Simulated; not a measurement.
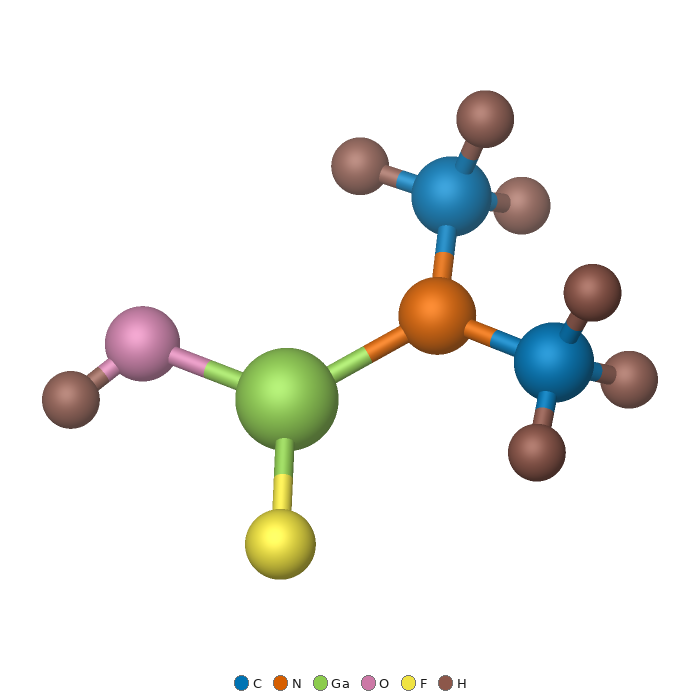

The geometry was computed by an optimisation with PBE0-D4/def2-TZVP. No frequency run is at hand to confirm it as a minimum. Program: an electronic-structure code.

At this fixed geometry, give dipole (D), HOMO–LUMO gap (eV), HOMO energy (eV) at these levels: B3LYP-D4/def2-TZVPP; PBE-D4/def2-TZVPP; r2SCAN-D4/def2-TZVPP; ωB97M-V/def2-TZVPP.

```json
{"level": "B3LYP-D4/def2-TZVPP", "dipole (D)": "1.35", "HOMO–LUMO gap (eV)": "5.41", "HOMO energy (eV)": "−6.44"}
{"level": "PBE-D4/def2-TZVPP", "dipole (D)": "1.34", "HOMO–LUMO gap (eV)": "3.71", "HOMO energy (eV)": "−5.33"}
{"level": "r2SCAN-D4/def2-TZVPP", "dipole (D)": "1.35", "HOMO–LUMO gap (eV)": "4.29", "HOMO energy (eV)": "−5.57"}
{"level": "ωB97M-V/def2-TZVPP", "dipole (D)": "1.26", "HOMO–LUMO gap (eV)": "10.07", "HOMO energy (eV)": "−8.93"}
```

Run times: 4 timed runs behind this (inputs of 13 atoms) needed 2.4 to 6.5 s of wall time each, on one NVIDIA H100 GPU, with 2 threads of AMD EPYC 7R13. The hosts and some GPUs were shared, so the times are rough. The program was a development build.
